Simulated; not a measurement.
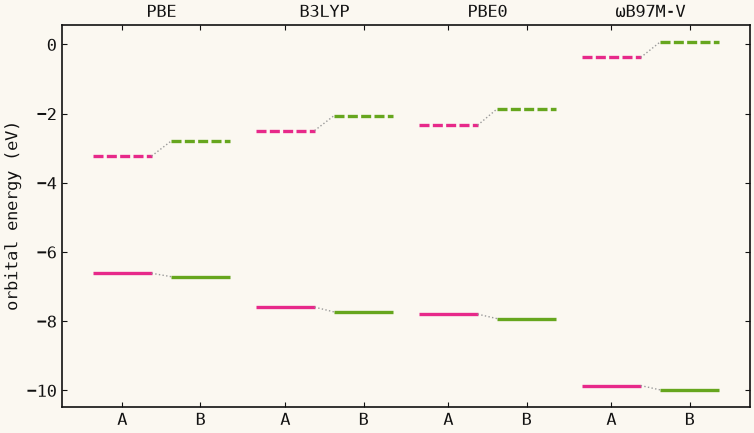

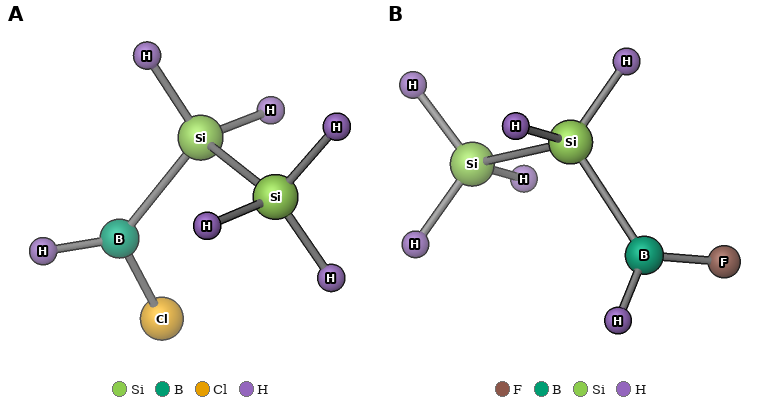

One change: A, BSi₂H₆Cl (SMILES [SiH3][SiH2]BCl), becomes B, BSi₂H₆F (SMILES FB[SiH2][SiH3]). Cl on B is replaced by F. HOMO (solid) and LUMO (dashed) computed in def2-TZVPP at PBE0-D4/def2-TZVP geometries, both minima by their frequencies, gas phase. Empty levels above zero depend strongly on the basis.

Question: What does the change do to HOMO and LUMO?

Answer: PBE: the HOMO falls by 0.10 eV, the LUMO rises by 0.43 eV, and the separation goes from 3.39 to 3.92 eV. B3LYP: the HOMO falls by 0.14 eV, the LUMO rises by 0.43 eV, and the separation goes from 5.10 to 5.68 eV. PBE0: the HOMO falls by 0.13 eV, the LUMO rises by 0.47 eV, and the separation goes from 5.46 to 6.07 eV. ωB97M-V: the HOMO falls by 0.13 eV, the LUMO rises by 0.45 eV, and the separation goes from 9.48 to 10.06 eV.

Question: Do the functionals agree on the effect?

Answer: They agree on the direction for both levels; the HOMO shift lies between −0.14 and −0.10 eV and the LUMO shift between 0.43 and 0.47 eV, while the separations themselves differ by up to 6.1 eV between functionals.

Caveats: one conformer of each flexible molecule.
